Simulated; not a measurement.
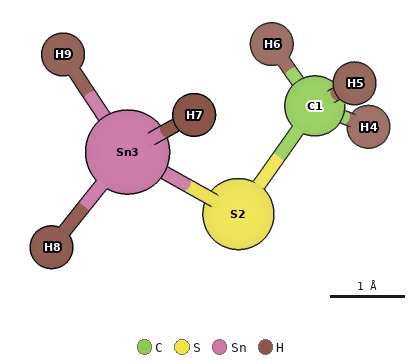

The starting structure (ball-and-stick view, seen at a tilt; atoms are numbered from 1 in the order of the input). Sticks mark near contacts.

# CH6SSn: nudged elastic band (part 1 of 2)

System: CH6SSn.
Method: UKS BHLYP/def2-SVP.

The run did not end well. It belongs to a series of runs on one base structure; here: band between the two ends.

**The input**
```yaml
crystal:
  periodic: [false, false, false]
  atoms:
    - { symbol: C, position_ang: [-0.76888, 1.064821, -1.008447] }
    - { symbol: S, position_ang: [-0.672141, -0.756348, -0.97524] }
    - { symbol: Sn, position_ang: [0.751, -1.103671, 0.95268] }
    - { symbol: H, position_ang: [-1.39507, 1.327323, -1.862459] }
    - { symbol: H, position_ang: [0.212829, 1.521148, -1.147946] }
    - { symbol: H, position_ang: [-1.233731, 1.463461, -0.104886] }
    - { symbol: H, position_ang: [2.251381, -0.329652, 0.694154] }
    - { symbol: H, position_ang: [0.941546, -2.788229, 1.09609] }
    - { symbol: H, position_ang: [0.001466, -0.445053, 2.338855] }
magnetization:
  spin_polarized: true
basis:
  gaussian: { orbitals: def2-SVP }
hamiltonian:
  xc: { name: BHLYP }
neb:
  order_check: false
  images: 7
  f_tol: 0.05
  max_iterations: 60
  final_atoms:
    - { symbol: C, position_ang: [-0.29883522, 0.64755719, -0.39881722] }
    - { symbol: S, position_ang: [-1.18480057, -0.34031991, -1.63279407] }
    - { symbol: Sn, position_ang: [0.75923251, -0.65163019, 0.9883889] }
    - { symbol: H, position_ang: [-1.73580364, 0.66734619, -2.32917895] }
    - { symbol: H, position_ang: [0.43505246, 1.29952363, -0.87512373] }
    - { symbol: H, position_ang: [-0.99152758, 1.26113889, 0.17931376] }
    - { symbol: H, position_ang: [2.4202758, -0.26115762, 0.94933604] }
    - { symbol: H, position_ang: [0.53238348, -2.2792179, 0.53985525] }
    - { symbol: H, position_ang: [0.15242275, -0.38944027, 2.56182102] }
  initial_path:
    images:
      - { positions_ang: [[-0.76888, 1.064821, -1.008447], [-0.672141, -0.756348, -0.97524], [0.751, -1.103671, 0.95268], [-1.39507, 1.327323, -1.862459], [0.212829, 1.521148, -1.147946], [-1.233731, 1.463461, -0.104886], [2.251381, -0.329652, 0.694154], [0.941546, -2.788229, 1.09609], [0.001466, -0.445053, 2.338855]] }
      - { positions_ang: [[-0.73144432, 1.1011346, -0.96078999], [-0.6953548, -0.70242605, -1.00153453], [0.71740583, -1.08333227, 0.91734758], [-1.42011017, 1.13809194, -1.91543271], [0.25755349, 1.53826549, -1.09000287], [-1.19434877, 1.48240514, -0.0361569], [2.24851157, -0.31570854, 0.67035343], [0.9275293, -2.77727272, 1.06529082], [-0.02134212, -0.42735759, 2.33372618]] }
      - { positions_ang: [[-0.69400865, 1.13744819, -0.91313297], [-0.7185686, -0.64850409, -1.02782907], [0.68381166, -1.06299354, 0.88201516], [-1.44515035, 0.94886088, -1.96840642], [0.30227797, 1.55538298, -1.03205975], [-1.15496654, 1.50134929, 0.0325722], [2.24564213, -0.30176509, 0.64655285], [0.9135126, -2.76631644, 1.03449163], [-0.04415023, -0.40966218, 2.32859736]] }
      - { positions_ang: [[-0.65657297, 1.17376179, -0.86547596], [-0.74178241, -0.59458214, -1.0541236], [0.65021749, -1.04265482, 0.84668274], [-1.47019052, 0.75962982, -2.02138013], [0.34700246, 1.57250046, -0.97411662], [-1.1155843, 1.52029343, 0.1013013], [2.2427727, -0.28782163, 0.62275228], [0.89949591, -2.75536015, 1.00369245], [-0.06695835, -0.39196676, 2.32346854]] }
      - { positions_ang: [[-0.6191373, 1.21007538, -0.81781895], [-0.76499621, -0.54066018, -1.08041813], [0.61662332, -1.02231609, 0.81135032], [-1.49523069, 0.57039877, -2.07435384], [0.39172695, 1.58961795, -0.91617349], [-1.07620207, 1.53923757, 0.17003041], [2.23990326, -0.27387818, 0.5989517], [0.88547921, -2.74440387, 0.97289327], [-0.08976647, -0.37427135, 2.31833972]] }
      - { positions_ang: [[-0.53906178, 1.06944583, -0.71306852], [-0.8699473, -0.49057512, -1.21851212], [0.65227562, -0.92964461, 0.85560997], [-1.55537393, 0.59463562, -2.13806012], [0.40255832, 1.51709437, -0.90591105], [-1.05503345, 1.4697129, 0.17235124], [2.2849964, -0.27069804, 0.68654779], [0.79720528, -2.62810738, 0.86463377], [-0.02921916, -0.37806358, 2.37921004]] }
      - { positions_ang: [[-0.45898626, 0.92881628, -0.60831808], [-0.97489839, -0.44049005, -1.3566061], [0.68792792, -0.83697314, 0.89986961], [-1.61551716, 0.61887248, -2.2017664], [0.4133897, 1.44457079, -0.89564861], [-1.03386483, 1.40018823, 0.17467208], [2.33008953, -0.2675179, 0.77414387], [0.70893135, -2.51181089, 0.75637426], [0.03132814, -0.38185581, 2.44008037]] }
      - { positions_ang: [[-0.37891074, 0.78818673, -0.50356765], [-1.07984948, -0.39040498, -1.49470008], [0.72358022, -0.74430166, 0.94412925], [-1.6756604, 0.64310934, -2.26547267], [0.42422108, 1.37204721, -0.88538617], [-1.0126962, 1.33066356, 0.17699292], [2.37518267, -0.26433776, 0.86173996], [0.62065741, -2.3955144, 0.64811476], [0.09187545, -0.38564804, 2.5009507]] }
      - { positions_ang: [[-0.29883522, 0.64755719, -0.39881722], [-1.18480057, -0.34031991, -1.63279407], [0.75923251, -0.65163019, 0.9883889], [-1.73580364, 0.66734619, -2.32917895], [0.43505246, 1.29952363, -0.87512373], [-0.99152758, 1.26113889, 0.17931376], [2.4202758, -0.26115762, 0.94933604], [0.53238348, -2.2792179, 0.53985525], [0.15242275, -0.38944027, 2.56182102]] }
```

Machine: 2 threads of Arm Neoverse V2, 24 GiB of memory available, shared host.

Run as:
```bash
dft run input.yaml --threads 2 --pin off --max-ram 3072MiB --backend cpu --events-out ev --progress --plain --runs-dir out
```

**The program's output**
```
Engine: dft, aarch64-unknown-linux-gnu
Functional definition: BHLYP
  parameter a = 0.5
  exchange = (1 - a)*b88_x + a*exact_x
  correlation = lyp_c
1032 factors; integrals over basis functions are off by at most 3.4e-4 eV
mean field evaluation 1: about -17792.6681 eV, gradient 1.8e1 eV
mean field evaluation 2: about -17793.1132 eV, gradient 1.5e1 eV
mean field evaluation 4: about -17794.3429 eV, gradient 3.1e-1 eV
mean field evaluation 8: about -17794.3911 eV, gradient 2.3e-3 eV
mean field -17794.39108447 eV, -653.9318108830 hartree, gradient 3.6e-5 eV, S^2 0.000000; 0 other end points of the search recorded, 0 dependent functions left out
the calculation of the forces begins
reference -17794.39126445 eV, -653.9318174968 hartree; 25, 25 occupied and 63, 63 virtual orbitals, 1032 factors
1034 factors; integrals over basis functions are off by at most 8.2e-4 eV
mean field evaluation 16: about -17791.6168 eV, gradient 1.9e1 eV
mean field -17793.50208347 eV, -653.8991406985 hartree, gradient 3.0e-5 eV, S^2 0.000000; 0 other end points of the search recorded, 0 dependent functions left out
[... from here on the field's lines of each further geometry are left out, up to the last ...]
NEB iter   1: max|band force component| = 4.521e0 eV/Å  barrier→ = 5.2621 eV  barrier← = 4.3731 eV  Δτ_max = 0.2000 Å  (461 SCF iters)
NEB iter   2: max|band force component| = 4.215e0 eV/Å  barrier→ = 4.7116 eV  barrier← = 3.8226 eV  Δτ_max = 0.1984 Å  (264 SCF iters)
NEB iter   3: max|band force component| = 2.064e0 eV/Å  barrier→ = 4.9259 eV  barrier← = 4.0369 eV  Δτ_max = 0.2000 Å  (328 SCF iters)
NEB iter   4: max|band force component| = 1.222e0 eV/Å  barrier→ = 4.5031 eV  barrier← = 3.6141 eV  Δτ_max = 0.1509 Å  (280 SCF iters)
NEB iter   5: max|band force component| = 4.694e0 eV/Å  barrier→ = 4.5688 eV  barrier← = 3.6798 eV  Δτ_max = 0.0755 Å  (242 SCF iters)
NEB iter   6: max|band force component| = 1.897e0 eV/Å  barrier→ = 4.5128 eV  barrier← = 3.6238 eV  Δτ_max = 0.1403 Å  (245 SCF iters)
NEB iter   7: max|band force component| = 1.254e0 eV/Å  barrier→ = 4.5454 eV  barrier← = 3.6564 eV  Δτ_max = 0.1486 Å  (240 SCF iters)
NEB iter   8: max|band force component| = 5.008e-1 eV/Å  barrier→ = 4.4031 eV  barrier← = 3.5141 eV  Δτ_max = 0.0868 Å  (240 SCF iters)
NEB iter   9: max|band force component| = 1.088e0 eV/Å  barrier→ = 4.4104 eV  barrier← = 3.5214 eV  CI = image 3  Δτ_max = 0.1325 Å  (235 SCF iters)
NEB iter  10: max|band force component| = 4.111e-1 eV/Å  barrier→ = 4.4475 eV  barrier← = 3.5585 eV  CI = image 3  Δτ_max = 0.1977 Å  (234 SCF iters)
NEB iter  11: max|band force component| = 5.868e-1 eV/Å  barrier→ = 4.4402 eV  barrier← = 3.5512 eV  CI = image 3  Δτ_max = 0.1009 Å  (254 SCF iters)
NEB iter  12: max|band force component| = 2.138e-1 eV/Å  barrier→ = 4.4239 eV  barrier← = 3.5349 eV  CI = image 3  Δτ_max = 0.0731 Å  (245 SCF iters)
NEB iter  13: max|band force component| = 1.642e-1 eV/Å  barrier→ = 4.4199 eV  barrier← = 3.5309 eV  CI = image 3  Δτ_max = 0.0279 Å  (309 SCF iters)
NEB iter  14: max|band force component| = 1.086e-1 eV/Å  barrier→ = 4.4192 eV  barrier← = 3.5302 eV  CI = image 3  Δτ_max = 0.0422 Å  (275 SCF iters)
NEB iter  15: max|band force component| = 1.462e-1 eV/Å  barrier→ = 4.4173 eV  barrier← = 3.5283 eV  CI = image 3  Δτ_max = 0.0212 Å  (241 SCF iters)
NEB iter  16: max|band force component| = 7.938e-2 eV/Å  barrier→ = 4.4163 eV  barrier← = 3.5273 eV  CI = image 3  Δτ_max = 0.0212 Å  (221 SCF iters)
NEB iter  17: max|band force component| = 1.207e-1 eV/Å  barrier→ = 4.4155 eV  barrier← = 3.5265 eV  CI = image 3  Δτ_max = 0.0106 Å  (233 SCF iters)
NEB iter  18: max|band force component| = 3.904e-2 eV/Å  barrier→ = 4.4151 eV  barrier← = 3.5261 eV  CI = image 3  Δτ_max = 0.0212 Å  (214 SCF iters)
NEB iter  19: max|band force component| = 7.619e-2 eV/Å  barrier→ = 4.4144 eV  barrier← = 3.5254 eV  CI = image 3  Δτ_max = 0.0424 Å  (30 SCF iters)
NEB iter  20: max|band force component| = 7.136e-2 eV/Å  barrier→ = 4.4131 eV  barrier← = 3.5241 eV  CI = image 3  Δτ_max = 0.0424 Å  (245 SCF iters)
NEB iter  21: max|band force component| = 8.017e-2 eV/Å  barrier→ = 4.4124 eV  barrier← = 3.5234 eV  CI = image 3  Δτ_max = 0.0423 Å  (230 SCF iters)
NEB iter  22: max|band force component| = 9.035e-2 eV/Å  barrier→ = 4.4119 eV  barrier← = 3.5229 eV  CI = image 3  Δτ_max = 0.0425 Å  (224 SCF iters)
NEB iter  23: max|band force component| = 9.871e-2 eV/Å  barrier→ = 4.4117 eV  barrier← = 3.5227 eV  CI = image 3  Δτ_max = 0.0425 Å  (221 SCF iters)
NEB iter  24: max|band force component| = 9.764e-2 eV/Å  barrier→ = 4.4115 eV  barrier← = 3.5225 eV  CI = image 3  Δτ_max = 0.0421 Å  (219 SCF iters)
NEB iter  25: max|band force component| = 9.968e-2 eV/Å  barrier→ = 4.4111 eV  barrier← = 3.5221 eV  CI = image 3  Δτ_max = 0.0423 Å  (225 SCF iters)
NEB iter  26: max|band force component| = 9.564e-2 eV/Å  barrier→ = 4.4106 eV  barrier← = 3.5216 eV  CI = image 3  Δτ_max = 0.0424 Å  (220 SCF iters)
NEB iter  27: max|band force component| = 1.072e-1 eV/Å  barrier→ = 4.4095 eV  barrier← = 3.5205 eV  CI = image 3  Δτ_max = 0.0423 Å  (221 SCF iters)
NEB iter  28: max|band force component| = 1.124e-1 eV/Å  barrier→ = 4.4072 eV  barrier← = 3.5182 eV  CI = image 3  Δτ_max = 0.0424 Å  (230 SCF iters)
NEB iter  29: max|band force component| = 1.328e-1 eV/Å  barrier→ = 4.4039 eV  barrier← = 3.5149 eV  CI = image 3  Δτ_max = 0.0424 Å  (240 SCF iters)
NEB iter  30: max|band force component| = 1.586e-1 eV/Å  barrier→ = 4.4002 eV  barrier← = 3.5112 eV  CI = image 3  Δτ_max = 0.0845 Å  (240 SCF iters)
NEB iter  31: max|band force component| = 1.888e-1 eV/Å  barrier→ = 4.3962 eV  barrier← = 3.5072 eV  CI = image 3  Δτ_max = 0.0851 Å  (238 SCF iters)
NEB iter  32: max|band force component| = 2.087e-1 eV/Å  barrier→ = 4.3935 eV  barrier← = 3.5044 eV  CI = image 3  Δτ_max = 0.0424 Å  (240 SCF iters)
NEB iter  33: max|band force component| = 2.129e-1 eV/Å  barrier→ = 4.3919 eV  barrier← = 3.5029 eV  CI = image 3  Δτ_max = 0.0212 Å  (233 SCF iters)
NEB iter  34: max|band force component| = 2.135e-1 eV/Å  barrier→ = 4.3913 eV  barrier← = 3.5023 eV  CI = image 3  Δτ_max = 0.0212 Å  (219 SCF iters)
NEB iter  35: max|band force component| = 2.014e-1 eV/Å  barrier→ = 4.3909 eV  barrier← = 3.5019 eV  CI = image 3  Δτ_max = 0.0212 Å  (223 SCF iters)
NEB iter  36: max|band force component| = 1.711e-1 eV/Å  barrier→ = 4.3907 eV  barrier← = 3.5017 eV  CI = image 3  Δτ_max = 0.0426 Å  (223 SCF iters)
NEB iter  37: max|band force component| = 1.341e-1 eV/Å  barrier→ = 4.3905 eV  barrier← = 3.5015 eV  CI = image 3  Δτ_max = 0.0426 Å  (231 SCF iters)
NEB iter  38: max|band force component| = 1.759e-1 eV/Å  barrier→ = 4.3904 eV  barrier← = 3.5014 eV  CI = image 3  Δτ_max = 0.0212 Å  (246 SCF iters)
NEB iter  39: max|band force component| = 1.999e-1 eV/Å  barrier→ = 4.3903 eV  barrier← = 3.5013 eV  CI = image 3  Δτ_max = 0.0212 Å  (244 SCF iters)
NEB iter  40: max|band force component| = 1.163e-1 eV/Å  barrier→ = 4.3901 eV  barrier← = 3.5011 eV  CI = image 3  Δτ_max = 0.0424 Å  (285 SCF iters)
NEB iter  41: max|band force component| = 1.400e-1 eV/Å  barrier→ = 4.3900 eV  barrier← = 3.5010 eV  CI = image 3  Δτ_max = 0.0213 Å  (241 SCF iters)
NEB iter  42: max|band force component| = 1.378e-1 eV/Å  barrier→ = 4.3897 eV  barrier← = 3.5007 eV  CI = image 3  Δτ_max = 0.0212 Å  (224 SCF iters)
NEB iter  43: max|band force component| = 1.094e-1 eV/Å  barrier→ = 4.3895 eV  barrier← = 3.5005 eV  CI = image 3  Δτ_max = 0.0212 Å  (223 SCF iters)
NEB iter  44: max|band force component| = 9.306e-2 eV/Å  barrier→ = 4.3893 eV  barrier← = 3.5003 eV  CI = image 3  Δτ_max = 0.0424 Å  (215 SCF iters)
NEB iter  45: max|band force component| = 1.100e-1 eV/Å  barrier→ = 4.3892 eV  barrier← = 3.5002 eV  CI = image 3  Δτ_max = 0.0424 Å  (218 SCF iters)
NEB iter  46: max|band force component| = 1.201e-1 eV/Å  barrier→ = 4.3890 eV  barrier← = 3.5000 eV  CI = image 3  Δτ_max = 0.0424 Å  (218 SCF iters)
NEB iter  47: max|band force component| = 1.501e-1 eV/Å  barrier→ = 4.3888 eV  barrier← = 3.4998 eV  CI = image 3  Δτ_max = 0.0424 Å  (215 SCF iters)
NEB iter  48: max|band force component| = 1.783e-1 eV/Å  barrier→ = 4.3885 eV  barrier← = 3.4995 eV  CI = image 3  Δτ_max = 0.0424 Å  (222 SCF iters)
NEB iter  49: max|band force component| = 2.080e-1 eV/Å  barrier→ = 4.3884 eV  barrier← = 3.4994 eV  CI = image 3  Δτ_max = 0.0851 Å  (213 SCF iters)
NEB iter  50: max|band force component| = 2.924e-1 eV/Å  barrier→ = 4.3882 eV  barrier← = 3.4992 eV  CI = image 3  Δτ_max = 0.0851 Å  (212 SCF iters)
NEB iter  51: max|band force component| = 4.425e-1 eV/Å  barrier→ = 4.3880 eV  barrier← = 3.4990 eV  CI = image 3  Δτ_max = 0.0425 Å  (219 SCF iters)
NEB iter  52: max|band force component| = 4.953e-1 eV/Å  barrier→ = 4.3878 eV  barrier← = 3.4988 eV  CI = image 3  Δτ_max = 0.0424 Å  (214 SCF iters)
NEB iter  53: max|band force component| = 6.265e-1 eV/Å  barrier→ = 4.3876 eV  barrier← = 3.4986 eV  CI = image 3  Δτ_max = 0.0425 Å  (221 SCF iters)
NEB iter  54: max|band force component| = 7.081e-1 eV/Å  barrier→ = 4.3874 eV  barrier← = 3.4984 eV  CI = image 3  Δτ_max = 0.0851 Å  (238 SCF iters)
NEB iter  55: max|band force component| = 8.898e-1 eV/Å  barrier→ = 4.3872 eV  barrier← = 3.4982 eV  CI = image 3  Δτ_max = 0.0847 Å  (243 SCF iters)
NEB iter  56: max|band force component| = 1.091e0 eV/Å  barrier→ = 4.3870 eV  barrier← = 3.4980 eV  CI = image 3  Δτ_max = 0.1685 Å  (310 SCF iters)
NEB iter  57: max|band force component| = 1.177e0 eV/Å  barrier→ = 4.3868 eV  barrier← = 3.4978 eV  CI = image 3  Δτ_max = 0.1706 Å  (283 SCF iters)
NEB iter  58: max|band force component| = 1.535e0 eV/Å  barrier→ = 4.3867 eV  barrier← = 3.4977 eV  CI = image 3  Δτ_max = 0.0851 Å  (220 SCF iters)
NEB iter  59: max|band force component| = 1.350e0 eV/Å  barrier→ = 4.3865 eV  barrier← = 3.4975 eV  CI = image 3  Δτ_max = 0.0854 Å  (214 SCF iters)
the calculation of the forces begins
reference -17792.60441310 eV, -653.8661519209 hartree; 25, 25 occupied and 63, 63 virtual orbitals, 1034 factors
these checks for a lower state are left out or cut short: starts, cluster_reference, orbital_swaps, neighbouring_geometries, increment
1034 factors; integrals over basis functions are off by at most 1.0e-3 eV
mean field -17793.29403937 eV, -653.8914952190 hartree, gradient 1.6e-5 eV, S^2 0.000000; 0 other end points of the search recorded, 0 dependent functions left out
the calculation of the forces begins
reference -17793.29422350 eV, -653.8915019856 hartree; 25, 25 occupied and 63, 63 virtual orbitals, 1034 factors
NEB iter  60: max|band force component| = 8.456e-1 eV/Å  barrier→ = 4.3864 eV  barrier← = 3.4974 eV  CI = image 3  Δτ_max = 0.1717 Å  (214 SCF iters)
```

Timing: the BHLYP/def2-SVP path search behind this (9 atoms in its input) lasted 18 min of wall time on 2 threads of Arm Neoverse V2. The machine was shared, so the time is rough. The program was a development build.
